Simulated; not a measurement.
# A two-dimensional sheet of GeSe₂ of the 1T type: a line through a two-coordinate scan

How does the energy of a two-dimensional sheet of GeSe₂ of the 1T type (3 atoms in the cell) vary with thickness: height of Se2 above Se3, all heights scaled alike, at lattice constant a of the sheet (both vectors scaled alike) = 3.685 Å?

Computed with an electronic-structure code (DFT PBE+D3(BJ), scalar-relativistic, plane waves, PAW, unless a step's input says otherwise).

19 further runs of the same task are left out: 19 set aside as unsound or not needed. Runs told in other sessions of the task aren't counted.

### 1 The system as given

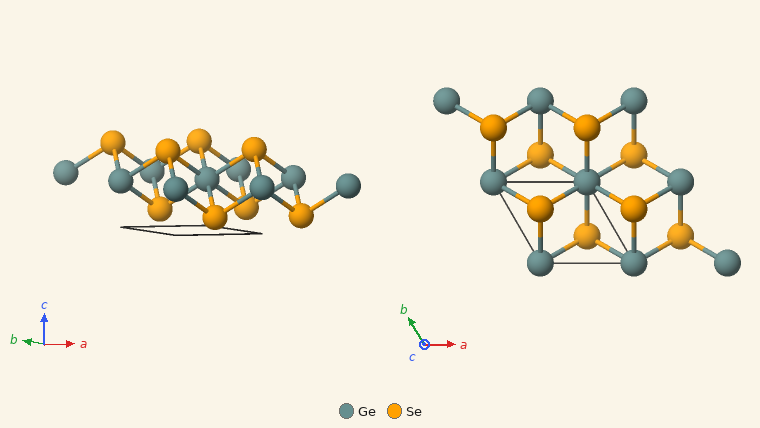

The starting structure, seen from the side (left, normal up) and from above (right) (germanium teal, selenium orange; 2×2 surface cells, with atoms on the cell's edges repeated; the outline under the slab is one cell, and the vacuum is left out).

As a file:

```xyz
3
Lattice="3.6850 0.0000 0.0000 -1.8425 3.1913 0.0000 0.0000 0.0000 32.0000" Properties=species:S:1:pos:R:3 pbc="T T T"
Ge    0.0000    0.0000   16.0000
Se    0.0000    2.1275   17.3600
Se    1.8425    1.0638   14.6400
```

This is the geometry of the first run shown, built on a cell relaxed beforehand with the same method.

### 2 The scan

Atoms count from 1 in the order of the input.

The lattice constant and the thickness of a sheet are varied, nothing relaxed.

First coordinate, lattice constant a of the sheet (both vectors scaled alike): 7 values from 3.302 to 3.876 Å. Second coordinate, thickness: height of Se2 above Se3, all heights scaled alike: 7 values from 2.720 to 3.352 Å.

Nothing else is relaxed. Points are written as (first, second).

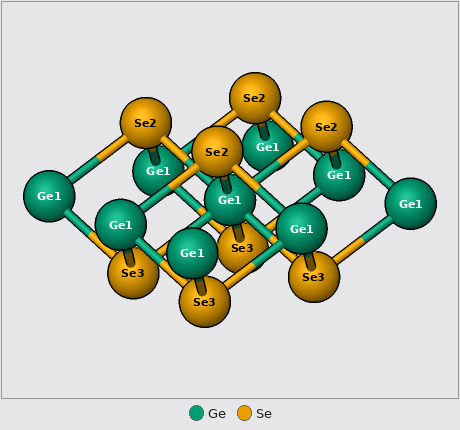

The geometry at (3.685 Å, 2.720 Å).

### 3 Point (3.685 Å, 2.720 Å)

The sheet is isolated along c: the input cuts the Coulomb interaction between periodic copies.

Contents of input.yaml:

```yaml
crystal:
  lattice:
    - [3.685, 0.0, 0.0]
    - [-1.8425, 3.1913036129, 0.0]
    - [0.0, 0.0, 32.0]
  atoms:
    - { symbol: Ge, position: [0.0, 0.0, 0.5] }
    - { symbol: Se, position: [0.3333333333, 0.6666666667, 0.5425] }
    - { symbol: Se, position: [0.6666666667, 0.3333333333, 0.4575] }
  periodic: [true, true, false]
basis:
  ecutwfc: 420
kpoints:
  mp_grid: { grid: [15, 15, 1] }
hamiltonian:
  xc: pbe
  pseudopotentials: { kind: paw, paw: { folder: soft_1 } }
  dispersion: d3bj
scf:
  occupations: { method: gaussian, width: 0.1 }
output:
  forces: true
  stress: true
  eigenvalues: true
```

On the command line:

```
$ dft run input.yaml --threads 1 --pin off --max-ram 3072MiB --backend cpu --events-out ev --progress --plain --runs-dir out
```

Log, shortened:

```text
Warning: RAYON_NUM_THREADS=1 ignored (pool sized by the plan → 1); use --threads N
[...]
Pseudopotentials: kind: paw
Pseudopotential: Ge, paw, valence charge 14, recommended cutoff 420 eV (normal), <dir>
Pseudopotential: Se, paw, valence charge 16, recommended cutoff 420 eV (normal), <dir>
Functional definition: PBE
[...]
Crystal: 3 atoms, lattice volume = 376.319 Å³
Basis set: ecut = 420 eV, 7367 PW (Γ), exchange–correlation on 50×50×432 points (8 copies of the dense FFT grid, shifted against one another)
Bands: 28, of which v1, the nominal top of the filled ones, is band 23 counted from 1 (22 counted from 0)
Symmetry: 12 space group operations
Space group: P-3m1 (ITA 164), of the structure as read, at distance tolerance 7.2e-5 Å
k-points: 27 of 225
[...]
SCF iter   1: F=—  HF=-15234.222340 eV  |F-HF|=—  |Δ(HF+E_count)|=         —  Δρ=1.52e-2  dr2=7.21e-1  ethr=1.57e-3  ⟨swp⟩=1.8  Hψ=5822  notcnv=0
[...]
SCF iter   8: F=-15234.068180 eV  HF=-15234.068180 eV  |F-HF|=4.78e-8  |Δ(HF+E_count)|=   6.51e-7  Δρ=3.10e-6  dr2=3.14e-8  ethr=2.17e-10  ⟨swp⟩=15.1  Hψ=4529  notcnv=0
[...]
SCF converged after 8 iterations
Free energy (F): -15234.068180 eV
[...]
E sigma→0 (E₀):  -15234.068140 eV
Entropy (-TS):   -0.000080 eV (-0.027 meV/atom)
Fermi energy:    -5.946095 eV
[...]
--- Forces (eV/Å), atoms counted from 1 ---
  atom   1  Ge     0.00000000    -0.00000000     0.00000000
  atom   2  Se     0.00000000    -0.00000000     1.41614443
  atom   3  Se    -0.00000000     0.00000000    -1.41614443
[...]
--- 2D stress c σ (N/m, compression-positive) ---
        0.239251       0.000000       0.000000
        0.000000       0.239251       0.000000
        0.000000       0.000000       0.000000
  P = ½ c Tr σ = 0.2393 N/m
--- Band table (eV; the first three rows and the last of 27) ---
[...]
  ° read free of the cell's end (the report's vacuum.weakly_bound_levels)
```

Run time: 29 s. Hardware: 1 thread of Arm Neoverse N1, shared host; peak memory 0.61 GiB.

Read from this run: gap on the mesh 0.39 eV (a mesh can miss band crossings, so it may be none).

### 4 Point (3.685 Å, 2.826 Å)

Changes to input.yaml since step 3:

```diff
@@ -7,4 +7,4 @@
     - { symbol: Ge, position: [0.0, 0.0, 0.5] }
-    - { symbol: Se, position: [0.3333333333, 0.6666666667, 0.5425] }
-    - { symbol: Se, position: [0.6666666667, 0.3333333333, 0.4575] }
+    - { symbol: Se, position: [0.3333333333, 0.6666666667, 0.54415625] }
+    - { symbol: Se, position: [0.6666666667, 0.3333333333, 0.45584375] }
   periodic: [true, true, false]
```

On the command line:

```
$ dft run input.yaml --threads 1 --pin off --max-ram 3072MiB --backend cpu --events-out ev --progress --plain --runs-dir out
```

Log, shortened:

```text
Warning: RAYON_NUM_THREADS=1 ignored (pool sized by the plan → 1); use --threads N
[...]
Pseudopotentials: kind: paw
Pseudopotential: Ge, paw, valence charge 14, recommended cutoff 420 eV (normal), <dir>
Pseudopotential: Se, paw, valence charge 16, recommended cutoff 420 eV (normal), <dir>
Functional definition: PBE
[...]
Crystal: 3 atoms, lattice volume = 376.319 Å³
Basis set: ecut = 420 eV, 7367 PW (Γ), exchange–correlation on 50×50×432 points (8 copies of the dense FFT grid, shifted against one another)
Bands: 28, of which v1, the nominal top of the filled ones, is band 23 counted from 1 (22 counted from 0)
Symmetry: 12 space group operations
Space group: P-3m1 (ITA 164), of the structure as read, at distance tolerance 7.2e-5 Å
k-points: 27 of 225
[...]
SCF iter   1: F=—  HF=-15234.330778 eV  |F-HF|=—  |Δ(HF+E_count)|=         —  Δρ=1.47e-2  dr2=6.83e-1  ethr=1.49e-3  ⟨swp⟩=1.7  Hψ=5767  notcnv=0
[...]
SCF iter   8: F=-15234.188114 eV  HF=-15234.188114 eV  |F-HF|=4.21e-8  |Δ(HF+E_count)|=   1.39e-8  Δρ=3.61e-6  dr2=2.79e-8  ethr=2.17e-10  ⟨swp⟩=15.3  Hψ=4501  notcnv=0
[...]
SCF converged after 8 iterations
Free energy (F): -15234.188114 eV
[...]
E sigma→0 (E₀):  -15234.187744 eV
Entropy (-TS):   -0.000739 eV (-0.246 meV/atom)
Fermi energy:    -5.888791 eV
[...]
--- Forces (eV/Å), atoms counted from 1 ---
  atom   1  Ge     0.00000000     0.00000000     0.00000000
  atom   2  Se     0.00000000    -0.00000000     0.84575137
  atom   3  Se     0.00000000     0.00000000    -0.84575137
[...]
--- 2D stress c σ (N/m, compression-positive) ---
       -0.946757      -0.000000       0.000000
       -0.000000      -0.946757       0.000000
        0.000000       0.000000       0.000000
  P = ½ c Tr σ = -0.9468 N/m
--- Band table (eV; the first three rows and the last of 27) ---
[...]
  ° read free of the cell's end (the report's vacuum.weakly_bound_levels)
```

It took 30 s on 1 thread of Arm Neoverse N1, shared host; peak memory 0.62 GiB.

This gives gap on the mesh 0.26 eV (a mesh can miss band crossings, so it may be none).

### 5 The run at (3.685 Å, 3.036 Å)

Changes to input.yaml since step 4:

```diff
@@ -7,4 +7,4 @@
     - { symbol: Ge, position: [0.0, 0.0, 0.5] }
-    - { symbol: Se, position: [0.3333333333, 0.6666666667, 0.54415625] }
-    - { symbol: Se, position: [0.6666666667, 0.3333333333, 0.45584375] }
+    - { symbol: Se, position: [0.3333333333, 0.6666666667, 0.5474375] }
+    - { symbol: Se, position: [0.6666666667, 0.3333333333, 0.4525625] }
   periodic: [true, true, false]
```

On the command line:

```
$ dft run input.yaml --threads 1 --pin off --max-ram 3072MiB --backend cpu --events-out ev --progress --plain --runs-dir out
```

Log, shortened:

```text
Warning: RAYON_NUM_THREADS=1 ignored (pool sized by the plan → 1); use --threads N
[...]
Pseudopotentials: kind: paw
Pseudopotential: Ge, paw, valence charge 14, recommended cutoff 420 eV (normal), <dir>
Pseudopotential: Se, paw, valence charge 16, recommended cutoff 420 eV (normal), <dir>
Functional definition: PBE
[...]
Crystal: 3 atoms, lattice volume = 376.319 Å³
Basis set: ecut = 420 eV, 7367 PW (Γ), exchange–correlation on 50×50×432 points (8 copies of the dense FFT grid, shifted against one another)
Bands: 28, of which v1, the nominal top of the filled ones, is band 23 counted from 1 (22 counted from 0)
Symmetry: 12 space group operations
Space group: P-3m1 (ITA 164), of the structure as read, at distance tolerance 7.2e-5 Å
k-points: 27 of 225
[...]
SCF iter   1: F=—  HF=-15234.374332 eV  |F-HF|=—  |Δ(HF+E_count)|=         —  Δρ=1.37e-2  dr2=6.13e-1  ethr=1.34e-3  ⟨swp⟩=1.4  Hψ=5527  notcnv=0
[...]
SCF iter   8: F=-15234.249939 eV  HF=-15234.249939 eV  |F-HF|=3.64e-8  |Δ(HF+E_count)|=   1.56e-7  Δρ=2.60e-6  dr2=3.03e-8  ethr=2.17e-10  ⟨swp⟩=13.7  Hψ=4073  notcnv=0
[...]
SCF converged after 8 iterations
Free energy (F): -15234.249939 eV
[...]
E sigma→0 (E₀):  -15234.247677 eV
Entropy (-TS):   -0.004525 eV (-1.508 meV/atom)
Fermi energy:    -5.722420 eV
[...]
--- Forces (eV/Å), atoms counted from 1 ---
  atom   1  Ge     0.00000000     0.00000000     0.00000000
  atom   2  Se     0.00000000    -0.00000000    -0.23351909
  atom   3  Se    -0.00000000     0.00000000     0.23351909
[...]
--- 2D stress c σ (N/m, compression-positive) ---
       -2.521312      -0.000000       0.000000
        0.000000      -2.521312       0.000000
        0.000000       0.000000       0.000000
  P = ½ c Tr σ = -2.5213 N/m
--- Band table (eV; the first three rows and the last of 27) ---
[...]
  ° read free of the cell's end (the report's vacuum.weakly_bound_levels)
```

It took 31 s on 1 thread of Arm Neoverse N1, shared host; peak memory 0.61 GiB.

From the log: work function 5.72 eV.

### 6 The run at (3.685 Å, 3.141 Å)

Changes to input.yaml since step 5:

```diff
@@ -7,4 +7,4 @@
     - { symbol: Ge, position: [0.0, 0.0, 0.5] }
-    - { symbol: Se, position: [0.3333333333, 0.6666666667, 0.5474375] }
-    - { symbol: Se, position: [0.6666666667, 0.3333333333, 0.4525625] }
+    - { symbol: Se, position: [0.3333333333, 0.6666666667, 0.549078125] }
+    - { symbol: Se, position: [0.6666666667, 0.3333333333, 0.450921875] }
   periodic: [true, true, false]
```

On the command line:

```
$ dft run input.yaml --threads 1 --pin off --max-ram 3072MiB --backend cpu --events-out ev --progress --plain --runs-dir out
```

Log, shortened:

```text
Warning: RAYON_NUM_THREADS=1 ignored (pool sized by the plan → 1); use --threads N
[...]
Pseudopotentials: kind: paw
Pseudopotential: Ge, paw, valence charge 14, recommended cutoff 420 eV (normal), <dir>
Pseudopotential: Se, paw, valence charge 16, recommended cutoff 420 eV (normal), <dir>
Functional definition: PBE
[...]
Crystal: 3 atoms, lattice volume = 376.319 Å³
Basis set: ecut = 420 eV, 7367 PW (Γ), exchange–correlation on 50×50×432 points (8 copies of the dense FFT grid, shifted against one another)
Bands: 28, of which v1, the nominal top of the filled ones, is band 23 counted from 1 (22 counted from 0)
Symmetry: 12 space group operations
Space group: P-3m1 (ITA 164), of the structure as read, at distance tolerance 7.2e-5 Å
k-points: 27 of 225
[...]
SCF iter   1: F=—  HF=-15234.318820 eV  |F-HF|=—  |Δ(HF+E_count)|=         —  Δρ=1.31e-2  dr2=5.81e-1  ethr=1.27e-3  ⟨swp⟩=1.4  Hψ=5427  notcnv=0
[...]
SCF iter   8: F=-15234.200317 eV  HF=-15234.200317 eV  |F-HF|=2.90e-8  |Δ(HF+E_count)|=   2.57e-7  Δρ=1.62e-6  dr2=1.02e-8  ethr=2.17e-10  ⟨swp⟩=13.7  Hψ=4163  notcnv=0
[...]
SCF converged after 8 iterations
Free energy (F): -15234.200317 eV
[...]
E sigma→0 (E₀):  -15234.197308 eV
Entropy (-TS):   -0.006018 eV (-2.006 meV/atom)
Fermi energy:    -5.633563 eV
[...]
--- Forces (eV/Å), atoms counted from 1 ---
  atom   1  Ge    -0.00000000     0.00000000     0.00000000
  atom   2  Se    -0.00000000    -0.00000000    -0.70100893
  atom   3  Se     0.00000000     0.00000000     0.70100893
[...]
--- 2D stress c σ (N/m, compression-positive) ---
       -3.017743       0.000000       0.000000
        0.000000      -3.017743       0.000000
        0.000000       0.000000       0.000000
  P = ½ c Tr σ = -3.0177 N/m
--- Band table (eV; the first three rows and the last of 27) ---
[...]
  ° read free of the cell's end (the report's vacuum.weakly_bound_levels)
```

It took 30 s on 1 thread of Arm Neoverse N1, shared host; peak memory 0.62 GiB.

Read from this run: work function 5.63 eV.

### 7 Point (3.685 Å, 3.352 Å)

Changes to input.yaml since step 6:

```diff
@@ -7,4 +7,4 @@
     - { symbol: Ge, position: [0.0, 0.0, 0.5] }
-    - { symbol: Se, position: [0.3333333333, 0.6666666667, 0.549078125] }
-    - { symbol: Se, position: [0.6666666667, 0.3333333333, 0.450921875] }
+    - { symbol: Se, position: [0.3333333333, 0.6666666667, 0.552375] }
+    - { symbol: Se, position: [0.6666666667, 0.3333333333, 0.447625] }
   periodic: [true, true, false]
```

On the command line:

```
$ dft run input.yaml --threads 1 --pin off --max-ram 3072MiB --backend cpu --events-out ev --progress --plain --runs-dir out
```

Log, shortened:

```text
Warning: RAYON_NUM_THREADS=1 ignored (pool sized by the plan → 1); use --threads N
[...]
Pseudopotentials: kind: paw
Pseudopotential: Ge, paw, valence charge 14, recommended cutoff 420 eV (normal), <dir>
Pseudopotential: Se, paw, valence charge 16, recommended cutoff 420 eV (normal), <dir>
Functional definition: PBE
[...]
Crystal: 3 atoms, lattice volume = 376.319 Å³
Basis set: ecut = 420 eV, 7367 PW (Γ), exchange–correlation on 50×50×432 points (8 copies of the dense FFT grid, shifted against one another)
Bands: 28, of which v1, the nominal top of the filled ones, is band 23 counted from 1 (22 counted from 0)
Symmetry: 12 space group operations
Space group: P-3m1 (ITA 164), of the structure as read, at distance tolerance 7.2e-5 Å
k-points: 27 of 225
[...]
SCF iter   1: F=—  HF=-15234.083068 eV  |F-HF|=—  |Δ(HF+E_count)|=         —  Δρ=1.18e-2  dr2=5.26e-1  ethr=1.15e-3  ⟨swp⟩=1.6  Hψ=5236  notcnv=0
[...]
SCF iter   8: F=-15233.972381 eV  HF=-15233.972381 eV  |F-HF|=6.88e-9  |Δ(HF+E_count)|=   9.41e-8  Δρ=1.06e-6  dr2=5.37e-9  ethr=9.97e-11  ⟨swp⟩=4.9  Hψ=3131  notcnv=0
[...]
SCF converged after 8 iterations
Free energy (F): -15233.972381 eV
[...]
E sigma→0 (E₀):  -15233.968050 eV
Entropy (-TS):   -0.008663 eV (-2.888 meV/atom)
Fermi energy:    -5.543166 eV
[...]
--- Forces (eV/Å), atoms counted from 1 ---
  atom   1  Ge    -0.00000000     0.00000000     0.00000000
  atom   2  Se     0.00000000    -0.00000000    -1.41094046
  atom   3  Se    -0.00000000     0.00000000     1.41094046
[...]
--- 2D stress c σ (N/m, compression-positive) ---
       -3.660392       0.000000       0.000000
       -0.000000      -3.660392      -0.000000
        0.000000       0.000000       0.000000
  P = ½ c Tr σ = -3.6604 N/m
--- Band table (eV; the first three rows and the last of 27) ---
[...]
  ° read free of the cell's end (the report's vacuum.weakly_bound_levels)
```

Run time: 33 s. Hardware: 1 thread of Arm Neoverse N1, shared host; peak memory 0.62 GiB.

This gives work function 5.54 eV.

### 8 The line in numbers

```
thickness: height of Se2 above Se3, all heights scaled alike (Å)  step  energy (meV/atom)  slope (meV/atom per Å)  band gap on the k-mesh (eV)
                                                           2.720     3                 61                    −472                         0.39
                                                           2.826     4                 21                    −282                         0.26
                                                           2.931     –                0.8                     −96                         0.14
                                                           3.036     5                  0                      78                         0.00
                                                           3.141     6                 17                     234                         0.00
                                                           3.247     –                 49                     365                         0.00
                                                           3.352     7                 93                     470                         0.00
```

Energies count from the lowest point of the line. Rows without a step come from runs not printed here or follow by symmetry. Slopes come from the forces (and the stress, where the cell changes), not from differences of energies.

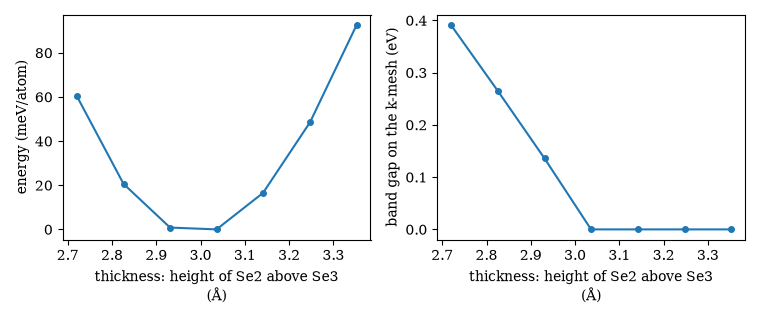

Energy and band gap on the k-mesh along the line.

In words: The lowest point computed on the line is at 3.036 Å. A fit to energies and slopes at the lowest point and its two neighbours puts the minimum at 2.9877 Å, with a curvature of about 1700 meV/atom per Å². The highest point computed, at 3.352 Å, lies 93 meV/atom above the lowest. The gap on the mesh reads zero on part of the line; semilocal functionals close small gaps early. This is one cut through a surface in two coordinates; the map's lowest point lies off it. The gap on the mesh closes on part of the grid.

Counted by bands, a gap of 0.02 eV stays open on the mesh in one run that reads as metallic: the smearing reaches across it.
